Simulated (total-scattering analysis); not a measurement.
# Neighbours and bond angles in liquid Al₂O₃

The sample is liquid Al₂O₃ at 3250 K, 70 atoms in a periodic box. The method: ab initio molecular dynamics, DFT, PBE, plane waves, PAW, Nose-Hoover chain, no spin, fixed volume, run in the unnamed code. The density is 2.85 g/cm³, the mean pressure 4.7 GPa. All curves are averages over 1.5 ps. That is long enough for bond lengths and angles, too short for slow changes of the network. It starts from the last frame of a classical run.

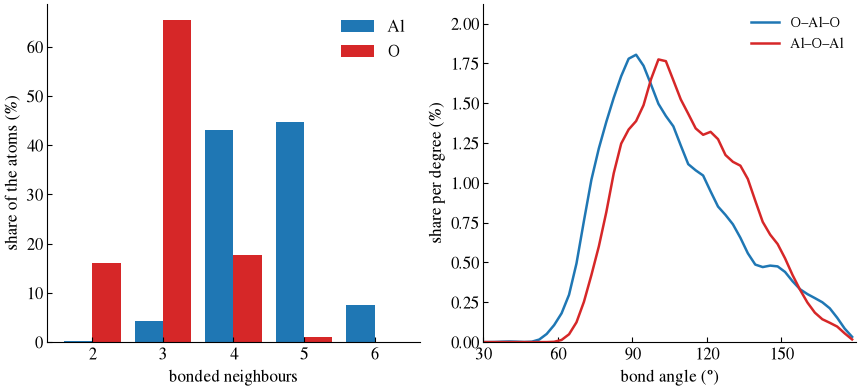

Two atoms count as bonded up to 2.60 Å for Al–O, the first minimum of their pair function; no other pairs are counted. Al atoms have four or five neighbours about equally often (43 and 45 %; 4.55 on average). 65 % of the O atoms have three neighbours (3.04 on average). The O–Al–O angle is most common between 82° and 100°. The Al–O–Al angle spreads widely and is most common between 94° and 110°.

Values given without a source come from calculations.

Run time: 1.6 h on 4 threads of Arm Neoverse V1, shared host (unnamed code, dynamics stopped short of 1361 steps, PBE, Al2O3, 70 atoms, k-mesh 1×1×1, cutoff 420 eV).
